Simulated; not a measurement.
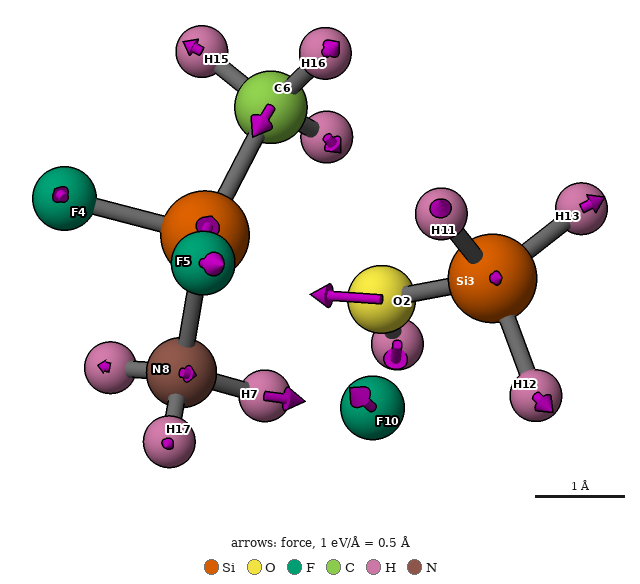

Starting geometry of CH$_{10}$F$_{3}$NOSi$_{2}$ with the computed forces as purple arrows. Style: ball-and-stick. Shown at a tilt.

The reaction that was planned forms Si1–N8, H7–F10, O2–H9 and breaks Si1–O2, H7–N8, H9–F10 (atoms numbered from 1 in input order).

Level of theory: RKS PBE0-D4/def2-SVP. Set-up: held fixed: the distance between atoms 1 (Si) and 8 (N), the distance between atoms 7 (H) and 10 (F), the distance between atoms 2 (O) and 9 (H), the distance between atoms 1 (Si) and 2 (O), the distance between atoms 7 (H) and 8 (N), the distance between atoms 9 (H) and 10 (F), counting from 1; force threshold 0.04 eV/Å; at most 150 steps.

Is this structure relaxed? If not, where do the atoms go?

Answer. It isn't relaxed: the largest force vector, on the O atom, is 1.77 eV/Å. The final displacements have little in common with the starting forces (cosine between the two patterns −0.02). Over 16 geometry steps the energy falls by 28.8 kJ/mol. Largest force component left free by the constraints: 1.2 eV/Å at the start, 0.029 eV/Å at the end. The forces were under the threshold at step 12 (counted from 0), but the run went on from there. The atom that moves furthest after the best rigid fit is an H atom (1.21 Å). By element the largest moves are H 1.21 Å, F 0.78 Å, Si 0.19 Å, N 0.17 Å, O 0.17 Å, C 0.16 Å. Near-neighbour distances that change, for instance: C–Si 1.884 → 1.843 Å, O–Si 1.645 → 1.684 Å, H–Si 1.462 → 1.490 Å, F–Si 1.603 → 1.630 Å. Bond angles that change, for instance: Si–O–H 118.1° → 125.3°, F–Si–C 130.5° → 123.6°, F–Si–N 108.5° → 113.7°. Among other motions, groups turn about O–Si by about 55°. The run took about 28 s of wall time on a shared GPU.

Hardware: one NVIDIA H100 GPU, with 4 threads of AMD EPYC 7R13. The host and GPU were shared with other jobs. The program was a development build.
